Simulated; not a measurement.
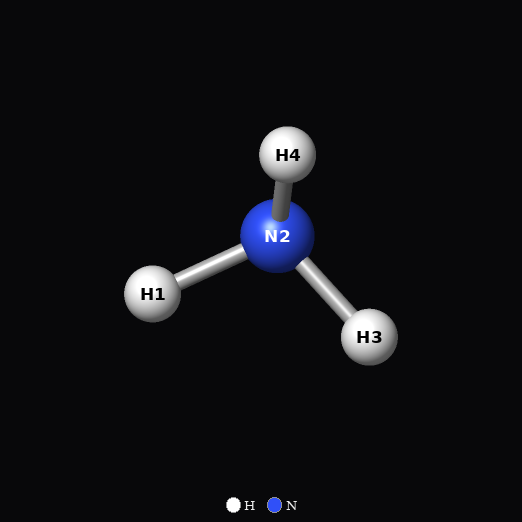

Harmonic vibrations computed with RKS PBE0-D4/def2-TZVP at a stationary point of the same level.

Question: Minimum or transition state?

Answer: A minimum: no imaginary frequency, and the lowest mode lies at 1030 cm⁻¹.

Question: How many vibrational modes are there, and where do they lie?

Answer: 6 modes: 1030, 1669, 1669, 3503, 3632, 3632 cm⁻¹.

The PBE0-D4/def2-TZVP vibrational analysis behind this (4 atoms in its input) took 1.1 s on 8 threads of Arm Neoverse V2. The host was shared with other jobs. The program was a development build.
